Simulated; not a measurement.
# YSi₂Ir₂: what the fields show

The calculation's input:

```
crystal:
  lattice:
    - [-2.0270498839, 2.0270498839, 4.9424957136]
    - [2.0270498839, -2.0270498839, 4.9424957136]
    - [2.0270498839, 2.0270498839, -4.9424957136]
  atoms:
    - { symbol: "Y", position: [0.0, 0.0, 0.0] }
    - { symbol: Ir, position: [0.75, 0.25, 0.5] }
    - { symbol: Ir, position: [0.25, 0.75, 0.5] }
    - { symbol: Si, position: [0.3779494955, 0.3779494955, 0.0] }
    - { symbol: Si, position: [0.6220505045, 0.6220505045, 0.0] }
basis:
  ecutwfc: 500
  ecutrho_ratio: 4
kpoints:
  mp_grid: { grid: [10, 10, 10] }
hamiltonian:
  xc: r2scan
scf:
  occupations: { method: gaussian, width: 0.05 }
output:
  forces: true
  stress: true
  eigenvalues: true
  eigenstates:
    nscf_kmesh: { grid: [16, 16, 16] }
    de_dk: true
    e_range: [-2.5, 2.5]
  write_density: true
  write_potential: true
  elf: true
  volumetric_format: npy
```

Launched as:

```sh
dft run input.yaml --threads 8 --pin off --max-ram 15360MiB --backend cpu --events-out ev --progress --plain --runs-dir out
```

Below, planes, directions and counts refer to the conventional cell (a = 4.05 Å, b = 4.05 Å, c = 9.88 Å, α = 90.00°, β = 90.00°, γ = 90.00°).

Space group I4/mmm; started from the ThCr2Si2 prototype; computed without spin polarisation.

These are results of DFT r2SCAN, scalar-relativistic, plane waves, PAW, not measurements.

In a PAW calculation such maps are meaningful between the atoms, not at the nuclei.

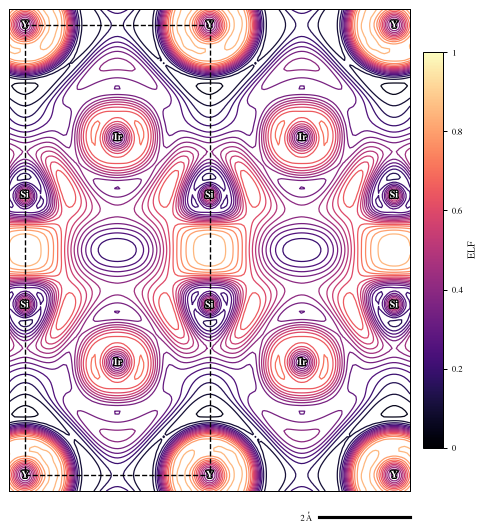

Figure 1. Electron localisation function on the (100) plane of the conventional cell.

**Read the bonding off the picture.**

The plane passes through Y, Ir and Si nuclei. Si–Ir (2.39 Å): the ELF peaks at about 0.65 in the valence shell of Si, 0.9 Å from its nucleus, and is about 0.45 at the midpoint. Si–Si (2.41 Å): the ELF peaks at about 0.90 between the atoms. Y–Ir (3.20 Å): the ELF is about 0.25 at the midpoint: no localised pair shows between them. The features right at Y and Ir lie inside the PAW spheres, where the map follows smoothed inner orbitals and isn't to be read closely.

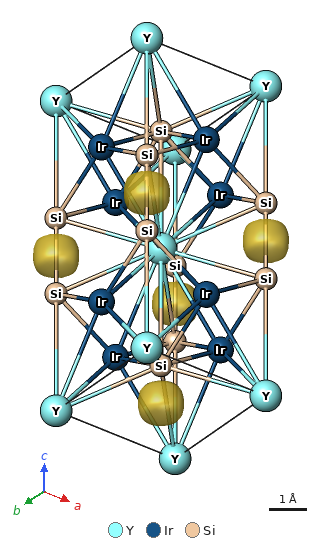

Figure 2. Isosurface of the ELF at 0.75 (yellow), seen at an oblique angle. Core shells and regions of very low density are left out. Sticks mark near contacts.

**Identify the bonds, lone pairs and shells in this picture.**

The surface consists of two regions between bonded Si–Si atoms, counted in one cell of 10 atoms. Any copies at cell faces, edges or corners count once.

**Metal or insulator at this level of theory?**

It is metallic or semimetallic at this level of theory: no gap opens.

The r2SCAN single point behind this (5 atoms in its input) needed 13 s (wall time) on 8 threads of Intel Xeon Platinum 8259CL (Skylake/Cascade Lake), with a peak memory of 1.3 GiB. The host was shared, so the time is rough. The program was a development build.
